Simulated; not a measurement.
# ZnCd2O3: what a guessed cell relaxes into, part 2 of 3

Aim: relax a trial structure of ZnCd2O3 and see where it ends.

DFT PBE, scalar-relativistic, plane waves, PAW. The steps go on from the part before.

### 4 A loose first relaxation

File input.yaml:

```yaml
crystal:
  lattice:
    - [3.48574774, 0.0, 0.0]
    - [-1.74287387, 3.01874609, 0.0]
    - [0.0, 0.0, 8.53830333]
  atoms:
    - { symbol: Zn, position: [0.0, 0.0, 0.5] }
    - { symbol: Cd, position: [0.66666667, 0.33333333, 0.83333333] }
    - { symbol: Cd, position: [0.33333333, 0.66666667, 0.16666667] }
    - { symbol: O, position: [0.33333333, 0.66666667, 0.66666667] }
    - { symbol: O, position: [0.66666667, 0.33333333, 0.33333333] }
    - { symbol: O, position: [0.0, 0.0, 0.0] }
basis:
  ecutwfc: 420
kpoints:
  mp_grid: { grid: [6, 6, 2] }
hamiltonian:
  xc: pbe
scf:
  occupations: { method: gaussian, width: 0.1 }
  lower_state_search: "off"
output:
  forces: true
  stress: true
  eigenvalues: true
relax:
  adjacent_minimum: "off"
  f_tol: 0.04
  max_steps: 70
  cell: { stress_tol: 0.4 }
```

The run is started by

```bash
$ dft run input.yaml --threads 1 --pin off --max-ram 2560MiB --backend cpu --events-out ev --progress --plain --runs-dir out
```

The program printed:

```text
Warning: RAYON_NUM_THREADS=1 ignored (pool sized by the plan → 1); use --threads N
Engine: dft, x86_64-unknown-linux-gnu
Pseudopotentials: kind: paw
Pseudopotential: Zn, paw, valence charge 12, recommended cutoff 420 eV (normal), Zn.paw
Pseudopotential: Cd, paw, valence charge 20, recommended cutoff 420 eV (normal), Cd.paw
Pseudopotential: O, paw, valence charge 6, recommended cutoff 420 eV (normal), O.paw
Functional definition: PBE
  parameter kappa = 0.804
  parameter beta = 0.06672455060314922
  exchange = pbe_x(kappa = kappa, mu = beta*pi^2/3)
  correlation = pbe_c(beta = beta)
Crystal: 6 atoms, lattice volume = 89.845 Å³
Basis set: ecut = 420 eV, 1739 PW (Γ), exchange–correlation on 48×48×120 points (8 copies of the dense FFT grid, shifted against one another)
Bands: 42, of which v1, the nominal top of the filled ones, is band 35 counted from 1 (34 counted from 0)
Symmetry: 12 space group operations
Space group: P-3m1 (ITA 164), of the structure as read, at distance tolerance 4.5e-5 Å
k-points: 14 of 72
Non-local potential: Zn, projectors of the file, l = 0: 2, l = 1: 2, l = 2: 3, l = 3: 1
Non-local potential: Cd, projectors of the file, l = 0: 3, l = 1: 2, l = 2: 2, l = 3: 1
Non-local potential: O, projectors of the file, l = 0: 2, l = 1: 2, l = 2: 1
PAW form: soft (Blöchl's): semilocal exchange-correlation on the pseudo side does not see the compensation charge
PAW one-centre angular grid: Zn, 590 points (default); XC on 64 Gauss nodes
PAW one-centre angular grid: Cd, 590 points (default); XC on 64 Gauss nodes
PAW one-centre angular grid: O, 110 points (default); XC on 64 Gauss nodes
Initial density: superposition of atomic densities (neutral atoms: chi_scale 0, normalization atom), corrected by the library's trained network
Initial wavefunctions: pseudopotential atomic-orbital guess
Functional: x = pbe(κ = 0.804, μ = 0.2195149727645171), c = pbe(β = 0.06672455060314922)
SCF iter   1: F=—  HF=-21528.112965 eV  |F-HF|=—  |Δ(HF+E_count)|=         —  Δρ=1.91e-3  dr2=8.68e-3  ethr=1.77e-3  ⟨swp⟩=6.1  Hψ=2073  notcnv=0  defer=2
preconditioner: auto → Resta (q_TF=auto, 2.617 Å⁻¹)  ε∞=6.8  [insulator: Δε(μ)=1.193 eV  Ē_g=11.935 eV  σ=0.100 eV  W_gap=0.90  n_scr=36 (ndim 8)  ℏωp=28.8 eV  f_vac=0.008  D(μ)=0.79/eV (n_scr^D=2)  ε∞_Penn≈6.8]
SCF iter   2: F=—  HF=-21528.113126 eV  |F-HF|=—  |Δ(HF+E_count)|=   1.62e-4  Δρ=9.15e-4  dr2=3.35e-3  ethr=1.24e-5  ⟨swp⟩=2.0  Hψ=777  notcnv=0  defer=3
SCF iter   3: F=—  HF=-21528.112784 eV  |F-HF|=—  |Δ(HF+E_count)|=   3.42e-4  Δρ=6.17e-4  dr2=5.43e-4  ethr=4.79e-6  ⟨swp⟩=2.1  Hψ=762  notcnv=0  defer=3
SCF iter   4: F=—  HF=-21528.112569 eV  |F-HF|=—  |Δ(HF+E_count)|=   2.15e-4  Δρ=2.62e-4  dr2=7.35e-5  ethr=7.76e-7  ⟨swp⟩=2.0  Hψ=748  notcnv=0  defer=3
SCF iter   5: F=—  HF=-21528.112576 eV  |F-HF|=—  |Δ(HF+E_count)|=   6.26e-6  Δρ=1.04e-4  dr2=1.02e-5  ethr=1.05e-7  ⟨swp⟩=2.1  Hψ=870  notcnv=0  defer=3
SCF iter   6: F=—  HF=-21528.112574 eV  |F-HF|=—  |Δ(HF+E_count)|=   1.92e-6  Δρ=1.98e-5  dr2=4.01e-7  ethr=1.46e-8  ⟨swp⟩=2.1  Hψ=831  notcnv=0  defer=3
SCF iter   7: F=-21528.112574 eV  HF=-21528.112574 eV  |F-HF|=3.54e-9  |Δ(HF+E_count)|=   1.07e-7  Δρ=7.66e-6  dr2=4.16e-8  ethr=1.43e-10  ⟨swp⟩=8.0  Hψ=2312  notcnv=0
SCF 1 converged in 7 iterations: F = -21528.112574 eV  dr2 = 4.16e-8
relax step   1: F+E_penalty+E_count = -21528.11257393 eV  Δ(F+E_penalty+E_count) = +0.000e0 eV  max|allowed force component| = 7.725e-1 eV/Å  Δτ_max = 0.0000 Å  P = -15.535 GPa  Ω = 89.845 Å³  (7 SCF iters, dr2 threshold 1.00e-7 eV, accepted)
Crystal: 6 atoms, lattice volume = 77.374 Å³
Basis set: ecut = 420 eV, 1539 PW (Γ), exchange–correlation on 48×48×120 points (8 copies of the dense FFT grid, shifted against one another)
Initial density: handed on by an earlier stage of this run
Initial wavefunctions: those handed on with the density
iter 1 solved again at ethr=1.84e-4 eV; its pass at ethr=3.10e-3 eV (dr2=1.29e-1 eV) is discarded
SCF iter   1: F=—  HF=-21529.171097 eV  |F-HF|=—  |Δ(HF+E_count)|=         —  Δρ=1.35e-2  dr2=1.25e-1  ethr=1.84e-4  ⟨swp⟩=1.1  Hψ=2595  notcnv=0
preconditioner: auto → Resta (q_TF=auto, 2.683 Å⁻¹)  ε∞=6.7  [insulator: Δε(μ)=1.585 eV  Ē_g=12.958 eV  σ=0.100 eV  W_gap=0.86  n_scr=36 (ndim 8)  ℏωp=31.0 eV  f_vac=0.000  D(μ)=0.71/eV (n_scr^D=2)  ε∞_Penn≈6.7]
SCF iter   2: F=—  HF=-21529.140947 eV  |F-HF|=—  |Δ(HF+E_count)|=   3.01e-2  Δρ=6.75e-3  dr2=3.50e-2  ethr=1.79e-4  ⟨swp⟩=2.6  Hψ=939  notcnv=0
SCF iter   3: F=—  HF=-21529.134852 eV  |F-HF|=—  |Δ(HF+E_count)|=   6.09e-3  Δρ=2.58e-3  dr2=5.64e-3  ethr=5.00e-5  ⟨swp⟩=2.0  Hψ=803  notcnv=0
SCF iter   4: F=—  HF=-21529.133207 eV  |F-HF|=—  |Δ(HF+E_count)|=   1.64e-3  Δρ=1.07e-3  dr2=1.35e-3  ethr=8.06e-6  ⟨swp⟩=2.0  Hψ=894  notcnv=0  defer=1
SCF iter   5: F=—  HF=-21529.133177 eV  |F-HF|=—  |Δ(HF+E_count)|=   3.01e-5  Δρ=3.51e-4  dr2=1.78e-4  ethr=1.93e-6  ⟨swp⟩=2.3  Hψ=815  notcnv=0  defer=1
SCF iter   6: F=—  HF=-21529.133223 eV  |F-HF|=—  |Δ(HF+E_count)|=   4.55e-5  Δρ=1.07e-4  dr2=7.26e-6  ethr=2.55e-7  ⟨swp⟩=2.0  Hψ=882  notcnv=0  defer=1
SCF iter   7: F=—  HF=-21529.133225 eV  |F-HF|=—  |Δ(HF+E_count)|=   2.19e-6  Δρ=2.42e-5  dr2=6.94e-7  ethr=1.04e-8  ⟨swp⟩=2.1  Hψ=939  notcnv=0  defer=1
SCF iter   8: F=-21529.133225 eV  HF=-21529.133225 eV  |F-HF|=5.03e-9  |Δ(HF+E_count)|=   3.70e-8  Δρ=5.58e-6  dr2=2.96e-8  ethr=8.57e-10  ⟨swp⟩=8.1  Hψ=2250  notcnv=0
SCF 2 converged in 8 iterations: F = -21529.133225 eV  dr2 = 2.96e-8
relax step   2: F+E_penalty+E_count = -21529.13322495 eV  Δ(F+E_penalty+E_count) = -1.021e0 eV  max|allowed force component| = 6.830e-1 eV/Å  Δτ_max = 0.0968 Å  P = -4.039 GPa  Ω = 77.374 Å³  energy of the carried Pulay correction = +3.891e-2 eV  (8 SCF iters, dr2 threshold 6.00e-7 eV, accepted)
Crystal: 6 atoms, lattice volume = 72.887 Å³
Basis set: ecut = 420 eV, 1455 PW (Γ), exchange–correlation on 48×48×120 points (8 copies of the dense FFT grid, shifted against one another)
iter 1 solved again at ethr=9.73e-5 eV; its pass at ethr=3.10e-3 eV (dr2=6.81e-2 eV) is discarded
SCF iter   1: F=—  HF=-21529.233517 eV  |F-HF|=—  |Δ(HF+E_count)|=         —  Δρ=1.30e-2  dr2=6.79e-2  ethr=9.73e-5  ⟨swp⟩=1.4  Hψ=2713  notcnv=0
preconditioner: auto → Resta (q_TF=auto, 2.710 Å⁻¹)  ε∞=6.8  [insulator: Δε(μ)=1.596 eV  Ē_g=13.264 eV  σ=0.100 eV  W_gap=0.85  n_scr=24 (ndim 8)  ℏωp=32.0 eV  f_vac=0.000  D(μ)=0.70/eV (n_scr^D=2)  ε∞_Penn≈6.8]
SCF iter   2: F=—  HF=-21529.217747 eV  |F-HF|=—  |Δ(HF+E_count)|=   1.58e-2  Δρ=6.62e-3  dr2=1.75e-2  ethr=9.70e-5  ⟨swp⟩=2.1  Hψ=988  notcnv=0
SCF iter   3: F=—  HF=-21529.215118 eV  |F-HF|=—  |Δ(HF+E_count)|=   2.63e-3  Δρ=1.40e-3  dr2=1.28e-3  ethr=2.50e-5  ⟨swp⟩=2.0  Hψ=922  notcnv=0
SCF iter   4: F=—  HF=-21529.214809 eV  |F-HF|=—  |Δ(HF+E_count)|=   3.09e-4  Δρ=6.81e-4  dr2=4.59e-4  ethr=1.82e-6  ⟨swp⟩=2.0  Hψ=948  notcnv=0
SCF iter   5: F=—  HF=-21529.214808 eV  |F-HF|=—  |Δ(HF+E_count)|=   1.44e-6  Δρ=2.63e-4  dr2=8.62e-5  ethr=6.56e-7  ⟨swp⟩=2.4  Hψ=930  notcnv=0
SCF iter   6: F=—  HF=-21529.214809 eV  |F-HF|=—  |Δ(HF+E_count)|=   1.13e-6  Δρ=7.44e-5  dr2=7.53e-6  ethr=1.23e-7  ⟨swp⟩=2.6  Hψ=1035  notcnv=0
SCF iter   7: F=-21529.214809 eV  HF=-21529.214809 eV  |F-HF|=1.70e-7  |Δ(HF+E_count)|=   8.23e-8  Δρ=1.31e-5  dr2=3.20e-7  ethr=8.57e-10  ⟨swp⟩=6.6  Hψ=2777  notcnv=0
SCF 3 converged in 7 iterations: F = -21529.214809 eV  dr2 = 3.20e-7
relax step   3: F+E_penalty+E_count = -21529.21480855 eV  Δ(F+E_penalty+E_count) = -8.158e-2 eV  max|allowed force component| = 3.638e-1 eV/Å  Δτ_max = 0.1440 Å  P = +2.920 GPa  Ω = 72.887 Å³  energy of the carried Pulay correction = +5.438e-2 eV  (7 SCF iters, dr2 threshold 6.00e-7 eV, accepted)
[... 12 lines left out ...]
relax step   4: F+E_penalty+E_count = -21529.24630460 eV  Δ(F+E_penalty+E_count) = -3.150e-2 eV  max|allowed force component| = 7.541e-2 eV/Å  Δτ_max = 0.0570 Å  P = -0.179 GPa  Ω = 74.616 Å³  energy of the carried Pulay correction = +4.832e-2 eV  (7 SCF iters, dr2 threshold 6.00e-7 eV, accepted)
[... 11 lines left out ...]
relax step   5: F+E_penalty+E_count = -21529.24765071 eV  Δ(F+E_penalty+E_count) = -1.346e-3 eV  max|allowed force component| = 2.636e-3 eV/Å  Δτ_max = 0.0078 Å  P = -0.047 GPa  Ω = 74.512 Å³  energy of the carried Pulay correction = +4.868e-2 eV  (6 SCF iters, dr2 threshold 3.55e-7 eV, accepted)
[... 10 lines left out ...]
relax step   6: F+E_penalty+E_count = -21529.22530858 eV  Δ(F+E_penalty+E_count) = +2.234e-2 eV  max|allowed force component| = 2.943e-3 eV/Å  Δτ_max = 0.0000 Å  P = -0.511 GPa  Ω = 74.512 Å³  stress off target by 5.58e-1 GPa  SCF on the basis re-selected at this cell (its energy is not comparable with the rows above)  (6 SCF iters)
[... 12 lines left out ...]
relax step   7: F+E_penalty+E_count = -21529.22677111 eV  Δ(F+E_penalty+E_count) = -1.463e-3 eV  max|allowed force component| = 2.928e-3 eV/Å  Δτ_max = 0.0004 Å  P = +0.036 GPa  Ω = 74.221 Å³  energy of the carried Pulay correction = +1.030e-3 eV  (6 SCF iters, dr2 threshold 6.00e-7 eV, accepted)
Basis set: ecut = 420 eV, 1515 PW (Γ), exchange–correlation on 48×48×108 points (8 copies of the dense FFT grid, shifted against one another)
iter 1 solved again at ethr=7.83e-8 eV; its pass at ethr=3.10e-3 eV (dr2=5.48e-5 eV) is discarded
SCF iter   1: F=—  HF=-21529.225934 eV  |F-HF|=—  |Δ(HF+E_count)|=         —  Δρ=2.59e-5  dr2=8.66e-8  ethr=7.83e-8  ⟨swp⟩=3.0  Hψ=3486  notcnv=0
preconditioner: auto → Resta (q_TF=auto, 2.702 Å⁻¹)  ε∞=6.8  [insulator: Δε(μ)=1.625 eV  Ē_g=13.125 eV  σ=0.100 eV  W_gap=0.85  n_scr=24 (ndim 8)  ℏωp=31.7 eV  f_vac=0.000  D(μ)=0.69/eV (n_scr^D=2)  ε∞_Penn≈6.8]
SCF iter   2: F=—  HF=-21529.225961 eV  |F-HF|=—  |Δ(HF+E_count)|=   2.65e-5  Δρ=1.34e-5  dr2=2.92e-8  ethr=1.24e-10  ⟨swp⟩=2.0  Hψ=1069  notcnv=0
SCF iter   3: F=—  HF=-21529.225961 eV  |F-HF|=—  |Δ(HF+E_count)|=   3.08e-8  Δρ=3.51e-6  dr2=2.40e-9  ethr=4.17e-11  ⟨swp⟩=2.0  Hψ=967  notcnv=0
iter 4 did not close the SCF: its close was put off for the readings that it lacked (scf_convergence_deferred on its scf_iter line)
SCF iter   4: F=-21529.225961 eV  HF=-21529.225961 eV  |F-HF|=4.55e-10  |Δ(HF+E_count)|=  3.27e-11  Δρ=1.26e-6  dr2=8.27e-10  ethr=3.42e-12  ⟨swp⟩=2.1  Hψ=866  notcnv=0
iter 5 did not close the SCF: its close was put off for the readings that it lacked (scf_convergence_deferred on its scf_iter line)
SCF iter   5: F=-21529.225961 eV  HF=-21529.225961 eV  |F-HF|=1.82e-11  |Δ(HF+E_count)|=  9.82e-11  Δρ=2.76e-7  dr2=7.96e-11  ethr=1.18e-12  ⟨swp⟩=2.0  Hψ=785  notcnv=0
SCF iter   6: F=-21529.225961 eV  HF=-21529.225961 eV  |F-HF|=3.64e-12  |Δ(HF+E_count)|=  3.64e-11  Δρ=8.79e-8  dr2=9.84e-12  ethr=1.00e-12  ⟨swp⟩=2.1  Hψ=1587  notcnv=0
SCF 8 converged in 6 iterations: F = -21529.225961 eV  dr2 = 9.84e-12
relax step   8: F+E_penalty+E_count = -21529.22596096 eV  Δ(F+E_penalty+E_count) = +8.102e-4 eV  max|allowed force component| = 2.952e-3 eV/Å  Δτ_max = 0.0000 Å  P = +0.024 GPa  Ω = 74.221 Å³  stress off target by 4.41e-2 GPa  SCF on the basis re-selected at this cell (its energy is not comparable with the rows above)  (6 SCF iters)
basis re-selected at this cell: Δ(F+E_penalty+E_count) = +8.102e-4 eV, ΔP = -0.013 GPa vs the last step (what re-selecting the basis moved, of the pressure what is left beyond the Pulay correction that the steps carried, after the strain that the cell walked since its last selection, with what the two solves' SCF thresholds leave and, on support functions, any second-order correction that the steps lacked; it is no measure of the basis error at this ecutwfc). The dense FFT grid was sized anew with the basis: this SCF ran on 24×24×54 points, the steps before it on 24×24×60, so part of this shift can come from that change (see relax.cell in the input reference). This SCF's stress stands 4.41e-2 GPa from its target on what of the cell is left free (relax.cell.stress_tol is 4.00e-1 GPa) and its largest allowed force component is 2.95e-3 eV/Å (relax.f_tol is 4.00e-2 eV/Å): within both
SCF converged after 6 iterations
Free energy (F): -21529.225961 eV
Harris-Foulkes:  -21529.225961 eV  (|F-HF|=3.64e-12)
Internal energy: -21529.222500 eV  (E = F + TS)
E sigma→0 (E₀):  -21529.224231 eV
Entropy (-TS):   -0.003460 eV (-0.577 meV/atom)
Fermi energy:    11.340212 eV
--- Per-component energies (eV) ---
  E_band       = -671.786314
  E_kinetic    = 1662.656790
  E_local      = -8062.792256  (includes V_loc(G=0)·N_el)
  E_nonlocal   = 836.313822
  E_hartree    = 3633.451960
  E_xc         = -709.417065
  E_vxc        = -774.541145  (∫ρ·V_xc dr)
  E_paw        = -10477.878127  (= ΣΔE_a)
  E_vpaw       = -1600.334160  (= ΣTr[D̂ρ^β])
  E_aug_tail   = 0.006837  (compensation charges beyond the density's cutoff)
  E_ewald      = -8411.564461
  E_smearing   = -0.003460  (= −TS)
  E_closure    = -0.000000  (closes the sum)
  Σ components = -21529.225961   (vs F -21529.225961, Δ=0.00e0)
--- Forces (eV/Å), atoms counted from 1 ---
  atom   1  Zn    -0.00000000     0.00000000     0.00000000
  atom   2  Cd     0.00000000    -0.00000000    -0.00295218
  atom   3  Cd     0.00000000     0.00000000     0.00295218
  atom   4  O     -0.00000000    -0.00000000    -0.00194751
  atom   5  O      0.00000000     0.00000000     0.00194751
  atom   6  O      0.00000000    -0.00000000     0.00000000
  max |Σ_I F_I| component: 6.51e-19 eV/Å
--- Stress (GPa, compression-positive) ---
        0.044073       0.000000       0.000000
       -0.000000       0.044073      -0.000000
        0.000000      -0.000000      -0.016574
  P = ⅓ Tr σ = 0.0239 GPa (0.239 kbar)
--- Band table (eV; the first three rows and the last of 14) ---
  k-point 0: bands = ["-89.2379", "-89.2376", "-50.3407", "-50.3407", "-50.3400", "-50.3400", "-50.3104", "-50.3044", "-6.1525", "-5.6155", "-5.3625", "3.8972", "4.1521", "4.1521", "4.1825", "4.4101", "4.4101", "4.7560", "4.7560", "4.9006", "4.9006", "5.9098", "6.2619", "6.2619", "6.7414", "6.7414", "7.2808", "7.8604", "10.0050", "10.0757", "10.0757", "10.9319", "10.9319", "10.9696", "10.9696", "11.0237", "15.0143", "15.1195", "19.4438", "20.5717", "23.7533", "23.7533"]
  k-point 1: bands = ["-89.2379", "-89.2376", "-50.3407", "-50.3407", "-50.3400", "-50.3400", "-50.3104", "-50.3044", "-6.0328", "-5.8635", "-5.2300", "3.7282", "4.1287", "4.1287", "4.3162", "4.4353", "4.4353", "4.7792", "4.7792", "4.8870", "4.8870", "5.9330", "6.2398", "6.2398", "6.7429", "6.7429", "7.4843", "8.4431", "8.4740", "10.3813", "10.3813", "10.3859", "10.3859", "11.2238", "11.2238", "12.9181", "13.0415", "16.0147", "18.5654", "23.1452", "23.2370", "23.2370"]
  k-point 2: bands = ["-89.2376", "-89.2374", "-50.3448", "-50.3441", "-50.3419", "-50.3410", "-50.3096", "-50.3043", "-5.9743", "-5.5535", "-5.3053", "4.0000", "4.1471", "4.2706", "4.2713", "4.3802", "4.5619", "4.6299", "4.6711", "4.8919", "4.9121", "6.0364", "6.1740", "6.3170", "6.6768", "6.7354", "7.5728", "7.9549", "8.6492", "9.6850", "10.1517", "10.2019", "10.3064", "10.5255", "11.1830", "12.8911", "15.6663", "16.1669", "19.6939", "20.2230", "22.0127", "22.5958"]
  k-point 13: bands = ["-89.2367", "-89.2367", "-50.3528", "-50.3521", "-50.3521", "-50.3513", "-50.3053", "-50.3053", "-5.3113", "-5.2040", "-5.2040", "4.1644", "4.1977", "4.1977", "4.3417", "4.3597", "4.6104", "4.6104", "4.8608", "4.8608", "5.1226", "6.1947", "6.1947", "6.6808", "6.7121", "6.7121", "7.5257", "7.9834", "7.9834", "8.9818", "8.9818", "9.0437", "10.0057", "10.2831", "10.2831", "17.5114", "17.5114", "17.9672", "18.3208", "18.8585", "18.8585", "20.0002"]
--- Relaxed structure (6 steps of the walk, 6 accepted, 2 SCFs on fresh bases) ---
  F+E_penalty+E_count = -21529.22596096 eV   max|allowed force component| = 2.952e-3 eV/Å   (the final SCF, on the basis selected at the relaxed cell)
  cell:  # Å, volume = 74.2208 Å³
    - [3.2581767125568697, -7.869208216339944e-34, -3.089726588265522e-17]
    - [-1.6290883562784348, 2.821663803093118, 1.5448632941327617e-17]
    - [-7.568253586520547e-17, 1.6108848163625045e-32, 8.07320470086375]
  atoms:
    - { symbol: Zn, position: [3.0814879110195774e-33, 1.6307734337433276e-32, 0.5000000000000001] }
    - { symbol: Cd, position: [0.6666666666666666, 0.3333333333333333, 0.8238192515113449] }
    - { symbol: Cd, position: [0.3333333333333333, 0.6666666666666666, 0.17618074848865525] }
    - { symbol: O, position: [0.3333333333333333, 0.6666666666666666, 0.6442593812114151] }
    - { symbol: O, position: [0.6666666666666666, 0.3333333333333333, 0.355740618788585] }
    - { symbol: O, position: [2.21280173199285e-32, 1.6286468002718084e-32, -2.7089276935254336e-19] }
```

Run time: 24 s. Hardware: 1 thread of Intel Xeon Platinum 8259CL at 2.50GHz (Skylake/Cascade Lake), shared host; peak memory 0.46 GiB.

Relaxation path:

| step | energy from step 1 (eV/cell) | largest force component (eV/Å) | pressure (GPa) | volume (Å³) |
| --- | --- | --- | --- | --- |
| 1 | 0.0000 | 0.7725 | -15.54 | 89.85 |
| 2 | -1.0207 | 0.6830 | -4.04 | 77.37 |
| 3 | -1.1022 | 0.3638 | 2.92 | 72.89 |
| 4 | -1.1337 | 0.0754 | -0.18 | 74.62 |
| 5 | -1.1351 | 0.0026 | -0.05 | 74.51 |
| 6 | -1.1127 | 0.0029 | -0.51 | 74.51 |
| 7 | -1.1142 | 0.0029 | 0.04 | 74.22 |
| 8 | -1.1134 | 0.0030 | 0.02 | 74.22 |

Step 1 is the start. Steps 6, 8 each repeat the geometry before them on a plane-wave basis chosen anew, so the energy can jump there without any move.

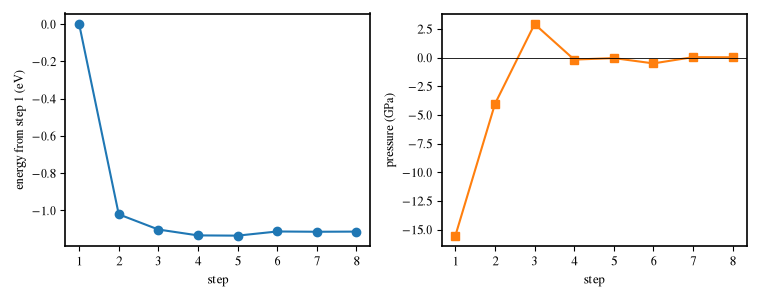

Energy and pressure along the relaxation.

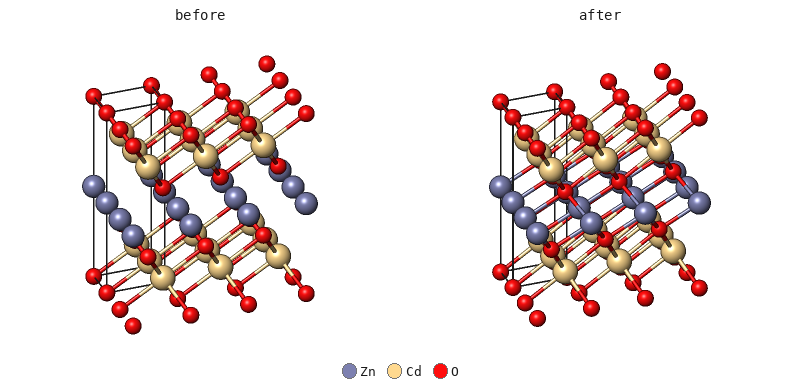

The structure before (left) and after (right) the relaxation, drawn at the same scale.

|  | before | after | change |
| --- | --- | --- | --- |
| a (Å) | 3.486 | 3.258 | -6.5 % |
| b (Å) | 3.486 | 3.258 | -6.5 % |
| c (Å) | 8.538 | 8.073 | -5.4 % |
| volume (Å³/atom) | 14.97 | 12.37 | -17.4 % |
| shortest distance (Å) | 2.465 | 2.212 | -10.2 % |
| space group (0.01 Å) | P-3m1 | P-3m1 | same |

Forces and stress were held to the start's 12 operations: a distortion of lower symmetry was not tested.

### 5 Spin check on a coarse mesh

File input.yaml:

```yaml
crystal:
  lattice:
    - [3.2581767126, 0.0, 0.0]
    - [-1.6290883563, 2.8216638031, 0.0]
    - [0.0, 0.0, 8.0732047009]
  atoms:
    - { symbol: Zn, position: [0.0, 0.0, 0.5] }
    - { symbol: Cd, position: [0.6666666667, 0.3333333333, 0.8238192515] }
    - { symbol: Cd, position: [0.3333333333, 0.6666666667, 0.1761807485] }
    - { symbol: O, position: [0.3333333333, 0.6666666667, 0.6442593812], spin: 1.0 }
    - { symbol: O, position: [0.6666666667, 0.3333333333, 0.3557406188], spin: 1.0 }
    - { symbol: O, position: [0.0, 0.0, 0.0], spin: 1.0 }
basis:
  ecutwfc: 420
kpoints:
  mp_grid: { grid: [6, 6, 2] }
hamiltonian:
  xc: pbe
scf:
  occupations: { method: gaussian, width: 0.1 }
  lower_state_search: "off"
output:
  forces: true
  stress: true
  eigenvalues: true
  populations: true
magnetization:
  spin_polarized: true
```

The run is started by

```bash
$ dft run input.yaml --threads 1 --pin off --max-ram 2560MiB --backend cpu --events-out ev --progress --plain --runs-dir out
```

The program printed, cut to the lines that bear on the results:

```text
[...]
SCF converged after 16 iterations
Magnetization: 0.0000 μB (35.0000 up, 35.0000 down)
Absolute magnetization: 0.0000 μB (∫|ρ↑−ρ↓|, with the PAW one-centre terms)
Spin contamination: 0.0000 ħ² per cell (⟨S²⟩ above its minimum at these occupations)
[...]
       -0.000000       0.044080       0.000000
        0.000000       0.000000      -0.016582
  P = ⅓ Tr σ = 0.0239 GPa (0.239 kbar)
--- Band table (eV; the first three rows and the last of 28) ---
[...]
--- Löwdin populations: 6 sites ---
  site symbol       q [e]    m [muB]
     0     Zn     10.6273    -0.0000
     1     Cd     18.6555    -0.0000
     2     Cd     18.6555    -0.0000
     3      O      7.1811     0.0000
     4      O      7.1811     0.0000
     5      O      7.1719    -0.0000
  spilling = 0.007536 (of n_electrons = 70.000000)
```

Wall time 9.1 s (1 thread of Intel Xeon Platinum 8259CL at 2.50GHz (Skylake/Cascade Lake), shared host); peak memory 0.46 GiB.

Site by site:

| atom | Löwdin electrons |
| --- | --- |
| Zn1 | 10.63 |
| Cd2 | 18.66 |
| Cd3 | 18.66 |
| O4 | 7.18 |
| O5 | 7.18 |
| O6 | 7.17 |

The Löwdin counts miss 0.53 of the 70 electrons, which the atomic orbitals do not span, so they are no charges.

The same cell is solved with trial moments on O. The largest site moment that stays is 0.00 μB and the cell's total 0.00 μB. The workflow keeps spin only above 0.25 μB on a site, so the next run goes without spin.

(Part 2 of 3 ends here.)
